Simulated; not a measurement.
## Random diamond-structure alloy of Si and Ge (64 atoms): a reference run and its variants

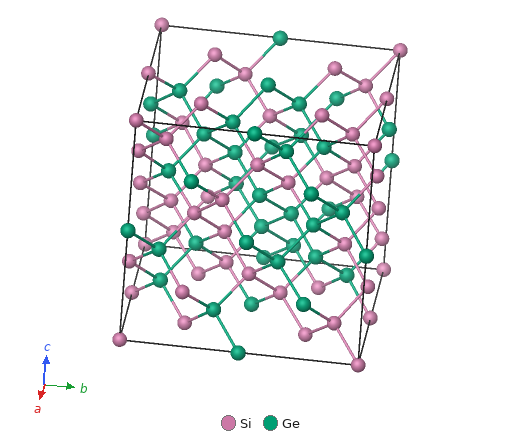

The cell (silicon pink, germanium teal). Bonds to atoms that aren't drawn are left out. Some periodic images of atoms are drawn too.

The cell holds 64 atoms: 33 Si and 31 Ge. Its edges and angles: a = 11.082 Å, b = 11.082 Å, c = 11.082 Å, α = 90.0°, β = 90.0°, γ = 90.0°. It derives from Si (diamond-structure) and Ge, repeated 2×2×2. Diamond-structure Si, 2 x 2 x 2 conventional cells, 31 of 64 Si sites given to Ge at random (x = 0.484), lattice by Vegard's rule (a = 5.541 Å); minimised with a classical potential.

Geometry: as built.

Reference run: Kohn-Sham DFT, PBE, PAW (set soft_2), plane waves, cutoff 420 eV, Γ point, gaussian smearing of 0.025 eV.

```
r.m.s. force component                           : 0.05693 eV/Å
pressure                                         : 2.899 GPa
gap (highest filled to lowest empty level) : 0.4241 eV
SCF cycles                                       : 8
time                                             : 16 s on 4 threads of Arm Neoverse V2, shared host
```

**Question.** The same geometry is run again with each of these changes. How far do the results move, and how long does each run take?
- dispersion D4
- support functions low
- JTH PAW set (1080 eV)
- cutoff 350 eV

Differences are against the plane-wave reference (Kohn-Sham DFT, PBE, PAW (set soft_2), plane waves), whose r.m.s. force component is 0.0569 eV/Å. Energies are set beside the reference only for runs with its functional, potentials and electron count. The program adds a Pulay correction for the finite basis to its stress, so pressure follows the cutoff otherwise than in a code without one. Times are for 4 threads of Arm Neoverse V2, shared host. The reference's time includes ELF and grids, which some other runs skip.

| run | Δ force, r.m.s. (meV/Å) | share of r.m.s. force (%) | Δ energy (meV/atom) | Δ pressure (GPa) | Δ gap (eV) | cycles | time | host memory (GiB) |
| --- | --- | --- | --- | --- | --- | --- | --- | --- |
| reference | - | - | - | - | - | 8 | 16 s | 1.6 |
| dispersion D4 | 2.33 | 4.09 | - | -2.44 | 0 | 8 | 15 s | 1.6 |
| support functions low | 0.196 | 0.344 | -0.760 | 0.0064 | -1.0e-4 | 11 | 1.8 min | 2.5 |
| JTH PAW set (1080 eV) | 5.46 | 9.58 | - | 0.0143 | 0.0069 | 10 | 66 s | 7.4 |
| cutoff 350 eV | 0.407 | 0.716 | 6.44 | 0.0299 | -5.0e-4 | 8 | 12 s | 1.3 |

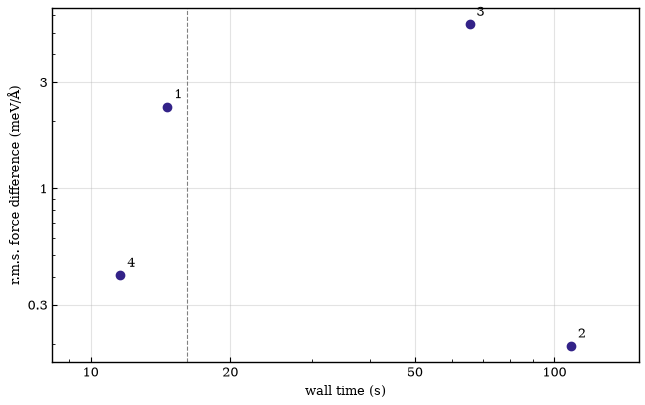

Force difference from the reference against wall time; the dashed line marks the reference's time. Points: 1 dispersion D4; 2 support functions low; 3 JTH PAW set (1080 eV); 4 cutoff 350 eV.

Among the changes of functional, dispersion, potentials or spin set against this reference, JTH PAW set (1080 eV) moves the forces most, by 5.5 meV/Å r.m.s. (9.6 %). Among numerical settings the force difference runs from 0.20 meV/Å (support functions low) to 0.41 meV/Å (cutoff 350 eV). At 64 atoms the run with support functions low takes roughly 6.7 times the time of plane waves (whose run also made extra analyses, so the like-for-like ratio is larger), in 11 SCF cycles against 8. Differences between support functions and plane waves include what basis error the plane-wave run still has. 

[Logs are printed without paths, hosts, clocks, repeated set-up lines and the standing remarks that a program may print on its own settings, such as how far it seeks lower states.]

[Hosts, paths, dates, database ids (printed as entryN), source tags and the programs' standing remarks are cut or masked in the printed files.]
